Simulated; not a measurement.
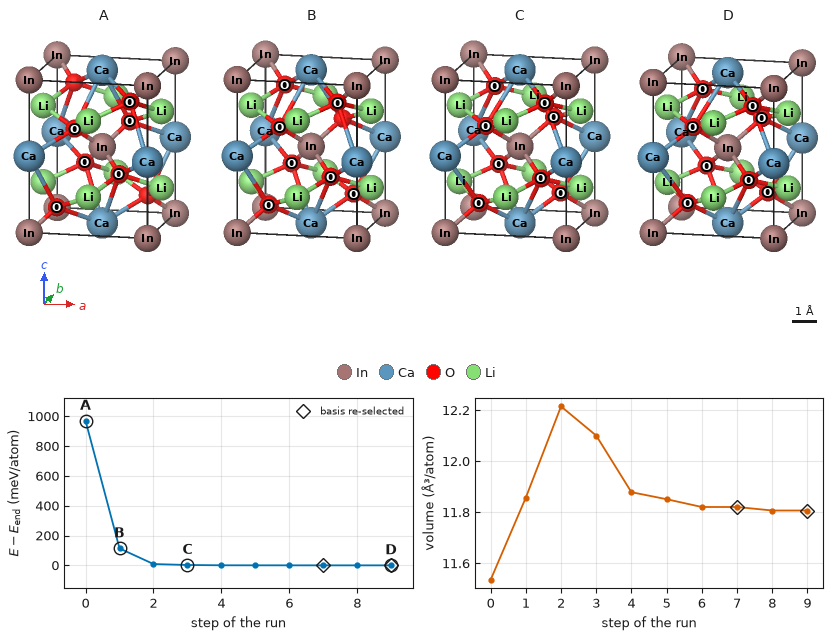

Frames of a relaxation of crystalline Li₂CaInO₄ (a generated structure, set up in I-42m), marked on the history of the run. A ball-and-stick model of the conventional cell (2 times the calculation's cell), seen slightly off an axis. Lengths and directions refer to the drawn axes.

The start is a swapped structure.

Theory: DFT, PAW plane waves, r2SCAN. Set-up: plane-wave cutoff 500 eV; k-point mesh 6 × 6 × 6; occupations fermi dirac; smearing width 0.1 eV; no spin polarisation; cell and atoms relaxed; at most 80 steps.

What happens along the run?

The energy falls by 970 meV per atom in 7 accepted moves (9 points after the start). The largest force component goes from 8.7 to 0.00091 eV/Å. The pressure goes from 49.49 to 0.01 GPa. The SCF was repeated twice at an unchanged geometry on a basis and grid sized afresh for the cell, which shifted the energy by 0.1 meV per atom at most. The largest moves relative to the cell, 0.35 Å, are those of O atoms. In and Ca and Li stay in place. The volume changes by +2.4 %, with a = b 5.237 → 5.342 Å (+2.0 %), c 6.730 → 6.620 Å (−1.6 %). Near-neighbour distances that change, for instance: In–O 1.695 → 2.060 Å, Ca–O 2.494 → 2.320 Å, Li–O 2.040 → 1.973 Å, Ca–O 2.786 → 2.807 Å. Among the angles between lasting bonds that change: Li–O–Li 130.4° → 146.4°, Ca–O–Ca 142.7° → 156.7°, In–O–Li 112.6° → 102.4°. The space group stays I-42m (No. 121). The run took 2.5 min on 2 threads of Arm Neoverse V2, with other jobs on the host, peak memory 0.7 GiB. From step 0 to 1: O atoms move most (0.20 Å), volume +2.8 %, energy −856 meV per atom. From step 1 to 3: O atoms move most (0.13 Å), volume +2.0 %, energy −111 meV per atom. From step 3 to 9: O atoms move most (0.03 Å), volume −2.4 %, energy −2.4 meV per atom.

```csv
step,"E − E(0), meV/atom","largest force component, eV/Å","pressure, GPa","volume, Å³/atom",note
0,0.00,8.7226,49.49,11.536,
1,-855.91,2.0945,10.76,11.858,
2,-960.75,0.4025,-0.59,12.215,
3,-967.14,0.1527,-0.82,12.101,
4,-969.12,0.0538,0.02,11.879,
5,-969.32,0.0327,0.06,11.851,
6,-969.44,0.0017,0.01,11.821,
7,-969.54,0.0016,-0.05,11.821,"same geometry, new basis"
8,-969.55,0.0009,0.01,11.807,
9,-969.54,0.0009,0.01,11.807,"same geometry, new basis"
```
